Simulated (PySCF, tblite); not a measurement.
**C7H9Cl, a complex of two parts: infrared bands, NMR shifts, interaction energy, core binding energies and electronic excitations**

Aim: the infrared bands, NMR shifts, interaction energy, core binding energies and electronic excitations of `CC#CC1=CC1` with `CCl`.

Computed with tblite 0.8.0 and PySCF 2.14.0; each step states its level. No surroundings beyond the atoms listed, unless a continuum is named. Atoms count from 0, parts from 1.

## (1) The system as given

17 atoms, charge 0, multiplicity 1; geometry: rigid parts in contact. Parts: 1 = atoms 0–11, `CC#CC1=CC1`, charge 0; 2 = atoms 12–16, `CCl`, charge 0.

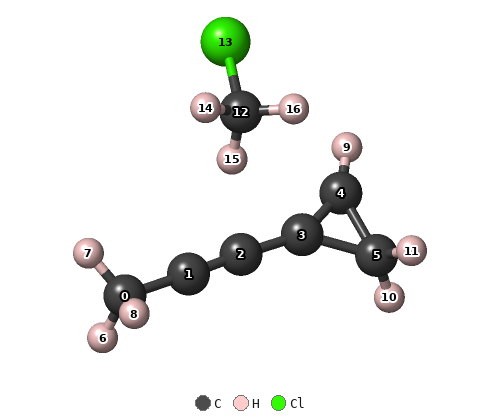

The starting geometry (carbon dark grey, hydrogen pink, chlorine green), atoms numbered.

## (2) Bringing the parts together with GFN2-xTB

What the job is given:

```
{"job": {"kind": "dock", "xc": "GFN2-xTB", "basis": "xTB"}, "charge": 0, "multiplicity": 1, "parts": [{"atoms": "0-11", "charge": 0, "multiplicity": 1}, {"atoms": "12-16", "charge": 0, "multiplicity": 1}]}
C     -2.816681     0.028856    -0.440722
C     -1.385425    -0.037390    -0.271474
C     -0.186707    -0.112664    -0.155076
C      1.176123    -0.156777     0.023900
C      2.375532    -0.597969    -0.254052
C      2.311153     0.416998     0.840241
H     -3.311173    -0.502076     0.373228
H     -3.106463    -0.427736    -1.387337
H     -3.146829     1.067969    -0.431577
H      3.019009    -1.220478    -0.823723
H      2.432656     0.106289     1.873375
H      2.638807     1.434978     0.653216
C      0.239435     1.009102    -3.310498
Cl     0.898353    -0.357038    -4.237097
H     -0.601785     1.418619    -3.860858
H     -0.080376     0.639618    -2.341257
H      1.022285     1.752649    -3.198175
```

Level: GFN2-xTB search for minima from random contacts, gas phase.

Command:

```sh
$ OMP_NUM_THREADS=1 python cluster_run.py task.json out
```

One launch serves the whole session: the jobs run in the order shown.

The program printed:

```text
step      E/eV     max force
  0    -652.00573    0.134
  1    -652.00589    0.228
  2    -652.00639    0.087
  3    -652.00693    0.110
  4    -652.00766    0.193
  5    -652.00842    0.113
  6    -652.00945    0.075
  7    -652.01033    0.120
  8    -652.01152    0.147
  9    -652.01287    0.116
 10    -652.01426    0.109
 11    -652.01530    0.086
 12    -652.01602    0.090
 13    -652.01659    0.061
 14    -652.01714    0.063
 15    -652.01753    0.042
 16    -652.01770    0.029
 17    -652.01778    0.021
 18    -652.01784    0.026
 19    -652.01792    0.027
 20    -652.01800    0.030
 21    -652.01809    0.021
 22    -652.01818    0.024
 23    -652.01830    0.036
 24    -652.01846    0.040
 25    -652.01866    0.039
 26    -652.01888    0.037
 27    -652.01914    0.044
 28    -652.01945    0.061
 29    -652.01974    0.052
 30    -652.02000    0.043
 31    -652.02024    0.037
 32    -652.02054    0.054
 33    -652.02089    0.060
 34    -652.02121    0.043
 35    -652.02146    0.032
 36    -652.02168    0.036
 37    -652.02185    0.043
 38    -652.02201    0.029
 39    -652.02213    0.018
 40    -652.02220    0.015
 41    -652.02225    0.017
 42    -652.02230    0.017
 43    -652.02237    0.019
 44    -652.02246    0.022
 45    -652.02254    0.022
 46    -652.02261    0.020
 47    -652.02267    0.017
 48    -652.02273    0.015
 49    -652.02279    0.019
 50    -652.02283    0.017
 51    -652.02286    0.015
 52    -652.02290    0.017
 53    -652.02296    0.020
 54    -652.02305    0.038
 55    -652.02318    0.049
 56    -652.02334    0.045
 57    -652.02353    0.043
 58    -652.02376    0.046
 59    -652.02400    0.053
 60    -652.02429    0.072
 61    -652.02469    0.063
 62    -652.02508    0.032
 63    -652.02538    0.036
 64    -652.02564    0.033
 65    -652.02575    0.045
 66    -652.02588    0.035
 67    -652.02596    0.038
 68    -652.02603    0.050
 69    -652.02608    0.021
 70    -652.02615    0.039
 71    -652.02626    0.053
 72    -652.02639    0.026
 73    -652.02646    0.026
 74    -652.02652    0.023
 75    -652.02661    0.034
 76    -652.02670    0.029
 77    -652.02682    0.034
 78    -652.02698    0.044
 79    -652.02717    0.063
 80    -652.02745    0.075
 81    -652.02783    0.064
 82    -652.02820    0.045
 83    -652.02842    0.029
 84    -652.02851    0.020
 85    -652.02858    0.021
 86    -652.02866    0.026
 87    -652.02874    0.022
 88    -652.02879    0.019
 89    -652.02883    0.016
 90    -652.02888    0.025
 91    -652.02893    0.027
 92    -652.02899    0.024
 93    -652.02902    0.015
 94    -652.02904    0.007

distinct minima (kcal/mol above the one taken): 0.00 -0.17 0.60
by PBE0-D3(BJ)/def2-SVP single points: 0.00 0.05 0.62
binding energy -2.282 kcal/mol
```

The steps of the relaxation:

| step | energy from step 0 (eV) | largest force (eV/Å) |
| --- | --- | --- |
| 0 | 0.0000 | 0.1338 |
| 3 | -0.0012 | 0.1101 |
| 6 | -0.0037 | 0.0748 |
| 9 | -0.0071 | 0.1155 |
| 12 | -0.0103 | 0.0897 |
| 15 | -0.0118 | 0.0419 |
| 18 | -0.0121 | 0.0260 |
| 21 | -0.0124 | 0.0210 |
| 24 | -0.0127 | 0.0405 |
| 27 | -0.0134 | 0.0443 |
| 30 | -0.0143 | 0.0432 |
| 33 | -0.0152 | 0.0601 |
| 36 | -0.0159 | 0.0360 |
| 39 | -0.0164 | 0.0182 |
| 42 | -0.0166 | 0.0178 |
| 45 | -0.0168 | 0.0219 |
| 48 | -0.0170 | 0.0146 |
| 51 | -0.0171 | 0.0154 |
| 54 | -0.0173 | 0.0378 |
| 57 | -0.0178 | 0.0424 |
| 60 | -0.0186 | 0.0723 |
| 63 | -0.0197 | 0.0364 |
| 66 | -0.0202 | 0.0348 |
| 69 | -0.0204 | 0.0204 |
| 72 | -0.0207 | 0.0263 |
| 75 | -0.0209 | 0.0335 |
| 78 | -0.0213 | 0.0439 |
| 81 | -0.0221 | 0.0638 |
| 84 | -0.0228 | 0.0194 |
| 87 | -0.0230 | 0.0223 |
| 90 | -0.0231 | 0.0250 |
| 93 | -0.0233 | 0.0154 |
| 94 | -0.0233 | 0.0071 |

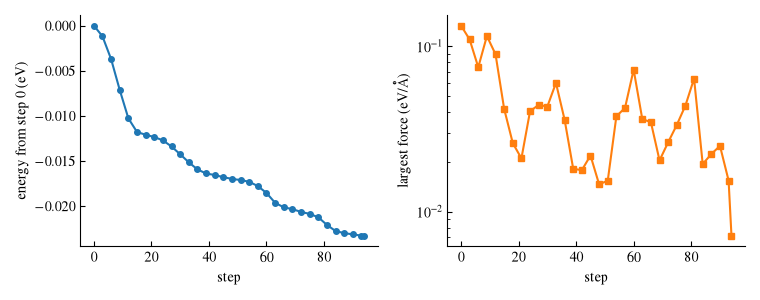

Energy and largest force along the relaxation.

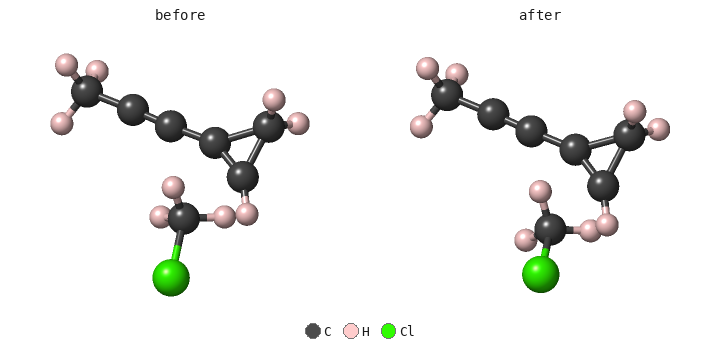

Before and after, at one scale.

Close pairs (by a distance rule), those that changed most:

| bond | before (Å) | after (Å) | change (Å) |
| --- | --- | --- | --- |
| C12–Cl13 | 1.777 | 1.773 | -0.004 |
| C12–H15 | 1.085 | 1.086 | +0.001 |
| C3–C5 | 1.511 | 1.510 | -0.001 |
| C4–H9 | 1.061 | 1.061 | -0.000 |
| C0–H8 | 1.090 | 1.091 | +0.000 |
| C0–H7 | 1.090 | 1.091 | +0.000 |
| C5–H11 | 1.086 | 1.086 | +0.000 |
| C1–C2 | 1.207 | 1.207 | +0.000 |

Contacts between the parts in the structure taken on (a selection, picked against the atoms' radii; other short pairs can be missing):

| atoms | distance (Å) | kind (by distance and angle) | angle (°) |
| --- | --- | --- | --- |
| C2···H15 | 2.61 | inside the van der Waals sum | – |

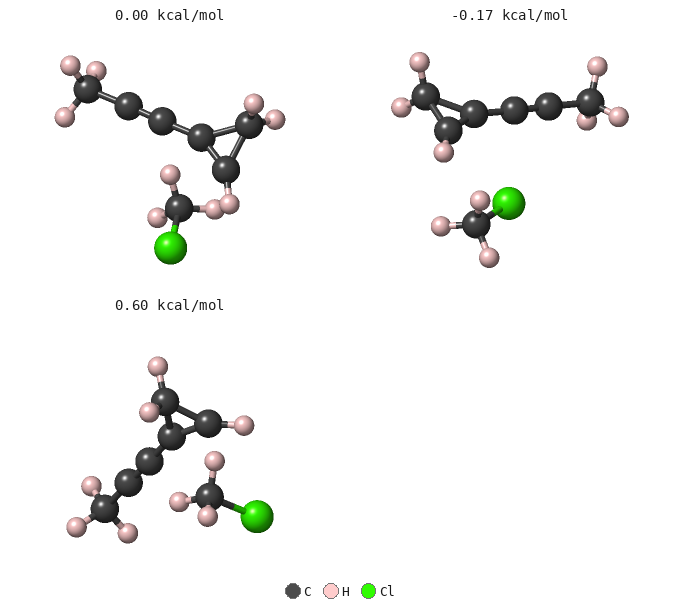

The minima found from 4 starts, with xTB energies counted from the one taken on, which the DFT single points put lowest.

## (3) Infrared spectrum: GFN2-xTB

What the job is given:

```
{"job": {"kind": "ir", "xc": "GFN2-xTB", "basis": "xTB"}, "charge": 0, "multiplicity": 1, "parts": [{"atoms": "0-11", "charge": 0, "multiplicity": 1}, {"atoms": "12-16", "charge": 0, "multiplicity": 1}]}
C     -2.879546    -0.018735    -0.332045
C     -1.443946    -0.068982    -0.195463
C     -0.241864    -0.129666    -0.105116
C      1.127863    -0.163127     0.016477
C      2.317170    -0.556588    -0.358619
C      2.294614     0.367439     0.815391
H     -3.350088    -0.550336     0.495715
H     -3.185292    -0.484211    -1.269622
H     -3.221238     1.017001    -0.321226
H      2.934694    -1.118156    -1.013263
H      2.477410    -0.020460     1.812646
H      2.595810     1.403609     0.693374
C      0.345724     1.091788    -3.408048
Cl     1.094529    -0.478565    -3.752401
H     -0.371783     1.305374    -4.194418
H     -0.144815     1.023129    -2.441087
H      1.128670     1.843436    -3.390180
```

Level: GFN2-xTB harmonic vibrations, gas phase.

The program printed:

```text
mode    cm-1     km/mol
  1     -20.0      0.22
  2      -5.9      2.24
  3      17.1      1.58
  4      35.2      1.05
  5      39.0      0.04
  6      65.0      1.03
  7      87.7      2.44
  8     118.7      1.20
  9     137.7      4.02
 10     258.8      1.55
 11     279.9      0.65
 12     432.5      0.38
 13     447.7      2.41
 14     580.1      0.95
 15     635.1     16.95
 16     715.4     22.89
 17     910.0      1.68
 18     939.7      2.23
 19     981.7      0.12
 20    1004.4      1.84
 21    1007.8      5.25
 22    1016.6     11.52
 23    1026.7     12.78
 24    1037.0     14.01
 25    1046.5      7.15
 26    1179.3      7.49
 27    1212.6     13.20
 28    1316.1      6.70
 29    1389.5      2.36
 30    1440.4      5.63
 31    1443.0      4.98
 32    1451.3      5.59
 33    1451.9      5.65
 34    1489.8      7.91
 35    1850.0     12.59
 36    2347.3     37.68
 37    2990.5     42.93
 38    2991.7     48.13
 39    2994.2     23.03
 40    3002.3     38.33
 41    3011.4     89.88
 42    3024.5      5.59
 43    3040.3      1.17
 44    3044.0      0.80
 45    3246.6      9.59
```

The strongest bands and the atoms that carry them:

| cm⁻¹ | km/mol | atoms |
| --- | --- | --- |
| 2347 | 37.7 | C2 49 %, C1 49 % |
| 2990 | 42.9 | H11 50 %, H10 30 % |
| 2992 | 48.1 | H8 59 %, H6 20 % |
| 2994 | 23.0 | H7 55 %, H6 33 % |
| 3002 | 38.3 | H6 38 %, H7 37 %, H8 23 % |
| 3011 | 89.9 | H10 59 %, H11 37 % |

Strongest bands of the parts alone (cm⁻¹, km/mol): part 1: 2348 (47), 2992 (60), 3012 (84); part 2: 713 (24), 1441 (7), 1442 (7).

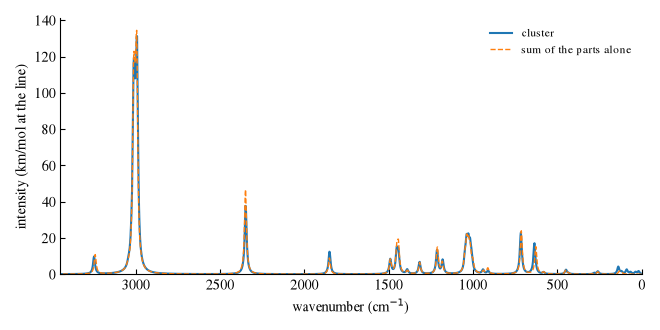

Infrared spectrum, unscaled, lines 14 cm⁻¹ wide, with the parts alone dashed.

On forming the cluster at 298.15 K and 1 atm (harmonic, kcal/mol): zero-point energy +0.38, all enthalpy terms beyond the electronic energy +0.62, −TΔS +9.29. 2 imaginary modes are left out of these sums, so they are rough.

## (4) Shielding tensors: PBE0/pcSseg-1

Settings changed since step 3:

```diff
@@ -1,2 +1,2 @@
-{"job": {"kind": "ir", "xc": "GFN2-xTB", "basis": "xTB"}, "charge": 0, "multiplicity": 1, "parts": [{"atoms": "0-11", "charge": 0, "multiplicity": 1}, {"atoms": "12-16", "charge": 0, "multiplicity": 1}]}
+{"job": {"kind": "nmr", "xc": "PBE0", "basis": "pcSseg-1"}, "charge": 0, "multiplicity": 1, "parts": [{"atoms": "0-11", "charge": 0, "multiplicity": 1}, {"atoms": "12-16", "charge": 0, "multiplicity": 1}]}
 C     -2.879546    -0.018735    -0.332045
```

Level: GIAO PBE0/pcSseg-1 NMR shielding, non-relativistic, gas phase.

The program printed:

```text
coarse grid: 14808 points
cycle   1  E = -731.5746546007  dE =  1.022e+00  |g| = 3.719e-01  |ddm| = 3.957e+00
cycle   2  E = -731.5865788561  dE = -1.192e-02  |g| = 3.214e-01  |ddm| = 8.850e-01
cycle   3  E = -731.6114028235  dE = -2.482e-02  |g| = 1.035e-01  |ddm| = 4.070e-01
cycle   4  E = -731.6133648970  dE = -1.962e-03  |g| = 5.356e-02  |ddm| = 1.239e-01
cycle   5  E = -731.6140599051  dE = -6.950e-04  |g| = 8.586e-03  |ddm| = 4.979e-02
cycle   6  E = -731.6140757441  dE = -1.584e-05  |g| = 2.750e-03  |ddm| = 1.156e-02
cycle   7  E = -731.6140776315  dE = -1.887e-06  |g| = 4.174e-04  |ddm| = 3.269e-03
final grid: 138552 points
cycle   8  E = -731.6627510827  dE = -3.721e-05  |g| = 7.833e-03  |ddm| = 7.673e-02
cycle   9  E = -731.6627502393  dE =  8.433e-07  |g| = 7.978e-03  |ddm| = 1.587e-02
cycle  10  E = -731.6627658807  dE = -1.564e-05  |g| = 1.011e-03  |ddm| = 7.384e-03
cycle  11  E = -731.6627661102  dE = -2.295e-07  |g| = 2.621e-04  |ddm| = 1.439e-03
cycle  12  E = -731.6627661237  dE = -1.353e-08  |g| = 1.412e-04  |ddm| = 4.704e-04
cycle  13  E = -731.6627661286  dE = -4.805e-09  |g| = 2.495e-05  |ddm| = 1.853e-04
cycle  14  E = -731.6627661287  dE = -1.044e-10  |g| = 1.388e-05  |ddm| = 3.108e-05
converged SCF energy = -731.6627661287

GIAO shielding tensors (ppm)
atom      isotropic    diamagn.    paramagn.     s11        s22        s33       span
  0 C      180.138     254.674     -74.536    172.783    173.391    194.241     21.458
  1 C       72.566     266.500    -193.934     12.399     16.747    188.553    176.154
  2 C      109.509     245.342    -135.833     18.921     25.641    283.965    265.043
  3 C       76.033     252.113    -176.080    -62.777    107.259    183.617    246.394
  4 C       63.919     258.403    -194.484    -77.972     89.257    180.473    258.446
  5 C      173.925     252.544     -78.619    134.749    151.899    235.128    100.379
  6 H       29.244      28.973       0.271     24.203     27.118     36.411     12.209
  7 H       29.210      28.960       0.250     23.989     28.376     35.265     11.276
  8 H       29.403      29.233       0.169     24.578     27.519     36.112     11.534
  9 H       24.445      33.796      -9.351     19.446     24.894     28.995      9.549
 10 H       30.366      30.889      -0.522     24.998     26.971     39.130     14.132
 11 H       30.397      31.087      -0.690     24.898     28.032     38.262     13.364
 12 C      155.528     248.577     -93.050    137.167    140.343    189.072     51.905
 13 Cl     945.379    1147.200    -201.821    864.143    881.615   1090.380    226.237
 14 H       28.757      27.922       0.835     23.400     26.516     36.355     12.955
 15 H       27.924      31.419      -3.494     21.227     26.698     35.849     14.621
 16 H       28.891      29.067      -0.176     24.606     26.234     35.834     11.228

== part 1 alone, relaxed ==
coarse grid: 10240 points
cycle   1  E = -231.7113469850  dE =  1.012e+00  |g| = 3.386e-01  |ddm| = 3.489e+00
cycle   2  E = -231.7195243903  dE = -8.177e-03  |g| = 2.973e-01  |ddm| = 7.861e-01
cycle   3  E = -231.7414301820  dE = -2.191e-02  |g| = 9.283e-02  |ddm| = 3.768e-01
cycle   4  E = -231.7430816802  dE = -1.651e-03  |g| = 4.346e-02  |ddm| = 1.108e-01
cycle   5  E = -231.7435274616  dE = -4.458e-04  |g| = 8.415e-03  |ddm| = 4.103e-02
cycle   6  E = -231.7435418898  dE = -1.443e-05  |g| = 3.267e-03  |ddm| = 1.224e-02
cycle   7  E = -231.7435442533  dE = -2.364e-06  |g| = 1.160e-03  |ddm| = 4.665e-03
final grid: 99480 points
cycle   8  E = -231.7813606818  dE = -2.238e-05  |g| = 6.679e-03  |ddm| = 7.443e-02
cycle   9  E = -231.7813559877  dE =  4.694e-06  |g| = 7.960e-03  |ddm| = 1.559e-02
cycle  10  E = -231.7813713510  dE = -1.536e-05  |g| = 1.831e-03  |ddm| = 9.437e-03
cycle  11  E = -231.7813723147  dE = -9.637e-07  |g| = 2.609e-04  |ddm| = 2.487e-03
cycle  12  E = -231.7813723275  dE = -1.285e-08  |g| = 1.288e-04  |ddm| = 3.302e-04
cycle  13  E = -231.7813723308  dE = -3.253e-09  |g| = 6.181e-05  |ddm| = 1.575e-04
cycle  14  E = -231.7813723317  dE = -9.068e-10  |g| = 7.684e-06  |ddm| = 6.458e-05
converged SCF energy = -231.7813723317

GIAO shielding tensors (ppm)
atom      isotropic    diamagn.    paramagn.     s11        s22        s33       span
  0 C      180.023     254.327     -74.304    172.849    173.415    193.806     20.957
  1 C       71.767     265.589    -193.822     11.881     15.929    187.491    175.609
  2 C      110.902     244.022    -133.120     20.563     26.268    285.875    265.312
  3 C       74.387     250.790    -176.404    -65.595    105.176    183.579    249.174
  4 C       69.395     258.562    -189.167    -69.838     96.700    181.323    251.161
  5 C      174.412     251.724     -77.312    134.252    152.466    236.520    102.268
  6 H       29.319      28.843       0.476     24.509     27.490     35.958     11.449
  7 H       29.246      28.651       0.595     24.307     27.709     35.723     11.416
  8 H       29.362      28.981       0.381     24.417     27.532     36.137     11.720
  9 H       24.720      33.399      -8.679     20.315     25.045     28.801      8.486
 10 H       30.420      30.420      -0.000     25.326     27.220     38.713     13.387
 11 H       30.416      30.420      -0.003     25.328     27.215     38.706     13.378

== part 2 alone, relaxed ==
coarse grid: 4576 points
cycle   1  E = -499.8600371831  dE = -6.447e-03  |g| = 1.679e-01  |ddm| = 1.746e+00
cycle   2  E = -499.8641576558  dE = -4.120e-03  |g| = 1.386e-01  |ddm| = 3.945e-01
cycle   3  E = -499.8687204410  dE = -4.563e-03  |g| = 2.504e-02  |ddm| = 1.730e-01
cycle   4  E = -499.8688208203  dE = -1.004e-04  |g| = 1.105e-02  |ddm| = 2.162e-02
cycle   5  E = -499.8688505864  dE = -2.977e-05  |g| = 1.463e-03  |ddm| = 8.014e-03
cycle   6  E = -499.8688510828  dE = -4.964e-07  |g| = 3.425e-04  |ddm| = 1.357e-03
final grid: 39072 points
cycle   7  E = -499.8798630670  dE = -1.210e-05  |g| = 5.043e-03  |ddm| = 1.021e-02
cycle   8  E = -499.8798616386  dE =  1.428e-06  |g| = 5.237e-03  |ddm| = 6.618e-03
cycle   9  E = -499.8798682280  dE = -6.589e-06  |g| = 7.707e-04  |ddm| = 3.742e-03
cycle  10  E = -499.8798683514  dE = -1.234e-07  |g| = 7.807e-05  |ddm| = 7.532e-04
cycle  11  E = -499.8798683529  dE = -1.491e-09  |g| = 1.424e-05  |ddm| = 9.990e-05
cycle  12  E = -499.8798683529  dE = -4.570e-11  |g| = 2.482e-06  |ddm| = 1.252e-05
converged SCF energy = -499.8798683529

GIAO shielding tensors (ppm)
atom      isotropic    diamagn.    paramagn.     s11        s22        s33       span
  0 C      155.574     247.377     -91.803    138.419    138.422    189.883     51.464
  1 Cl     947.433    1145.955    -198.522    869.603    869.629   1103.067    233.464
  2 H       28.594      28.827      -0.233     23.255     26.459     36.068     12.813
  3 H       28.594      28.827      -0.232     23.256     26.459     36.068     12.812
  4 H       28.593      28.825      -0.232     23.255     26.457     36.067     12.813
```

It took 70 s on 1 thread of Arm Neoverse N1, shared host; peak memory 0.9 GiB.

Shifts follow as δ = σ(reference) − σ, with reference shieldings (ppm) from runs at the same level and on the same kind of geometry: 1H TMS 31.72, 13C TMS 186.9, 35Cl HCl 950. The references are single molecules in the gas phase.

| atoms | environment | σ (ppm) | δ (ppm) |
| --- | --- | --- | --- |
| C4 | carbon bonded to 2 C, H | 63.9 | 123.0 |
| C1 | carbon bonded to 2 C | 72.6 | 114.4 |
| C3 | carbon bonded to 3 C | 76.0 | 110.9 |
| C2 | carbon bonded to 2 C | 109.5 | 77.4 |
| C12 | carbon bonded to Cl, 3 H | 155.5 | 31.4 |
| C5 | carbon bonded to 2 C, 2 H | 173.9 | 13.0 |
| C0 | carbon bonded to C, 3 H | 180.1 | 6.8 |
| H9 | hydrogen on a carbon bonded to 2 C | 24.45 | 7.27 |
| H15 | hydrogen on a carbon bonded to Cl | 27.92 | 3.79 |
| H14 | hydrogen on a carbon bonded to Cl | 28.76 | 2.96 |
| H16 | hydrogen on a carbon bonded to Cl | 28.89 | 2.83 |
| H7 | hydrogen on a carbon bonded to C | 29.21 | 2.51 |
| H6 | hydrogen on a carbon bonded to C | 29.24 | 2.47 |
| H8 | hydrogen on a carbon bonded to C | 29.40 | 2.31 |
| H10 | hydrogen on a carbon bonded to 2 C | 30.37 | 1.35 |
| H11 | hydrogen on a carbon bonded to 2 C | 30.40 | 1.32 |
| Cl13 | chlorine bonded to C | 945 | 4 |

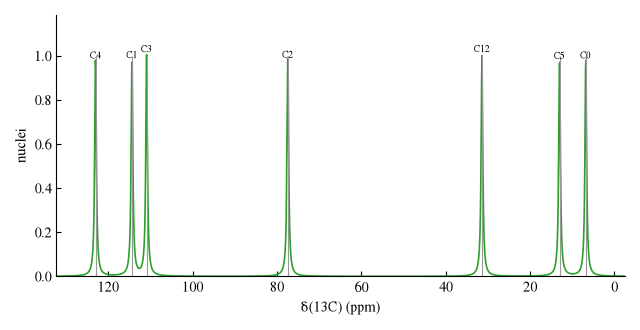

13C lines at the computed shifts, without couplings. Lines are broadened to a width of 0.46 ppm (Lorentzian).

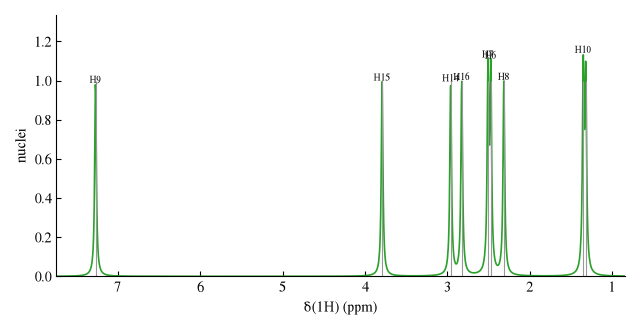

1H lines at the computed shifts, without couplings. Lines are broadened to a width of 0.02 ppm (Lorentzian).

The run also stored atomic charges by several schemes (e):

| atoms | Mulliken | IAO | Hirshfeld | ESP fit |
| --- | --- | --- | --- | --- |
| C0 | -0.21 | -0.44 | -0.09 | -0.61 |
| C1 | -0.35 | -0.02 | -0.02 | 0.40 |
| C2 | 0.24 | -0.08 | -0.06 | -0.68 |
| C3 | -0.09 | -0.01 | 0.00 | 0.48 |
| C4 | -0.19 | -0.14 | -0.04 | -0.27 |
| C5 | -0.17 | -0.27 | -0.09 | -0.25 |
| C12 | -0.28 | -0.40 | -0.08 | -0.42 |
| Cl13 | -0.20 | -0.11 | -0.08 | -0.15 |

IAO charges:

C0 -0.44; C1 -0.02; C2 -0.08; C3 -0.01; C4 -0.14; C5 -0.27; H6 0.18; H7 0.17; H8 0.17; H9 0.18; H10 0.12; H11 0.12; C12 -0.40; Cl13 -0.11; H14 0.16; H15 0.17; H16 0.17

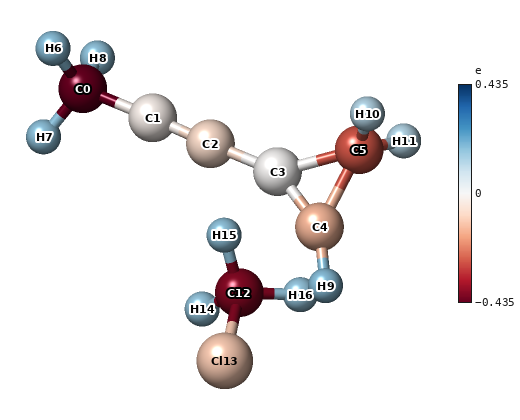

IAO charges, as colours on the atoms.

Mayer bond orders: C0–C1 1.26, C1–C2 2.20, C2–C3 0.97, C3–C4 1.57, C4–C5 0.98, C5–C3 0.89, C12–Cl13 0.97.

Ring of atoms C3, C4, C5: NICS(0) -30.9, NICS(1) -6.9, NICS(1)zz -15.1 ppm (means of both faces).

In rings of three or four atoms NICS is ruled by the nearby σ bonds, so it says little on aromaticity.

What binding changes (parts relaxed alone, same level, their own basis):

| atom | σ alone (ppm) | σ in the cluster | shift on binding (ppm) |
| --- | --- | --- | --- |
| C4 | 69.39 | 63.92 | +5.48 |
| Cl13 | 947.43 | 945.38 | +2.05 |
| C3 | 74.39 | 76.03 | -1.65 |
| C2 | 110.90 | 109.51 | +1.39 |
| C1 | 71.77 | 72.57 | -0.80 |
| H15 | 28.59 | 27.92 | +0.67 |
| H16 | 28.59 | 28.89 | -0.30 |
| H9 | 24.72 | 24.45 | +0.28 |
| H14 | 28.59 | 28.76 | -0.16 |

(Continued in part 2 of 4.)
